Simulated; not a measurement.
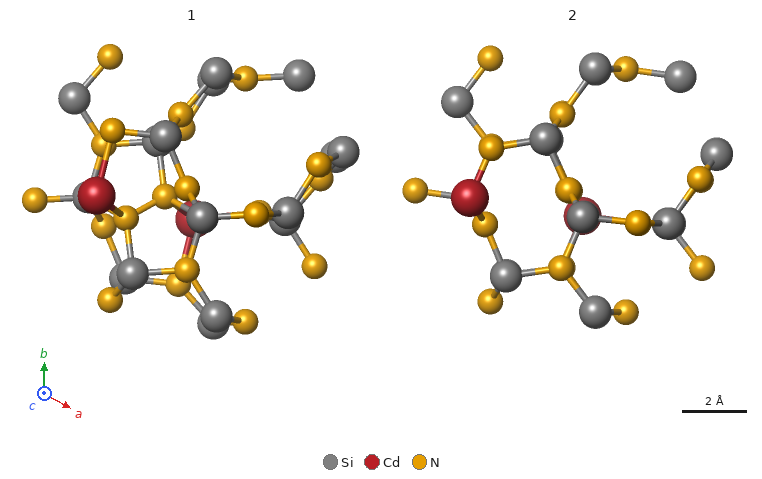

Two geometries of a defect cell of composition Si16Cd2N24, drawn at one scale. One is the start of a relaxation, the other its converged end. The picture is a ball-and-stick view of the atoms within 5.0 Å of the atom that moves most (axes of the cell of the calculation (origin shifted)), seen along the c axis.

Method: DFT, PBEsol, PAW, plane waves. Settings: plane-wave cutoff 420 eV; k-point mesh 1 × 1 × 1; mesh shifted by (0.25, 0.25, 0.25); collinear spin; atoms relaxed in a fixed cell; force threshold 0.03 eV/Å; at most 80 steps.

**Which geometry has the lower energy?**

Structure 1 is the relaxed one. The atoms of the start lie slightly off their symmetric places, so part of the fall in energy undoes that. After 15 geometry steps the energy has fallen by 14.652 eV per cell of the calculation. The largest force component goes from 13 to 0.026 eV/Å. The largest move is that of an N atom, 0.89 Å roughly along [−3 −2 1]. Largest moves by element: N 0.89 Å, Si 0.34 Å, Cd 0.25 Å. The lattice vectors keep their values. Among the contacts that change: N–N 3.194 → 1.507 Å, N–Si 3.152 → 2.459 Å, N–Si 3.092 → 2.459 Å, Cd–N 1.713 → 2.226 Å. New bonds form, among them: N–N (3.19 → 1.51 Å). Bond angles that change, for instance: Si–N–Cd 123.1° → 97.6°, Si–N–Cd 123.0° → 100.1°, Si–N–Cd 122.3° → 100.1°. The program noted that the starting moments weren't kept.

Limits of the set-up: the periodic images lie only 7.6 Å apart, so the values are limited by the cell's size.

Time and hardware: the PBEsol relaxation behind this (42 atoms in its input) took 1.7 min on 7 threads of Arm Neoverse V2. Command: `dft run in.yaml --threads 7 --pin off --max-ram 13300MiB --runs-dir r --events-out ev --progress --plain`. The host was shared, and the program was a development build.
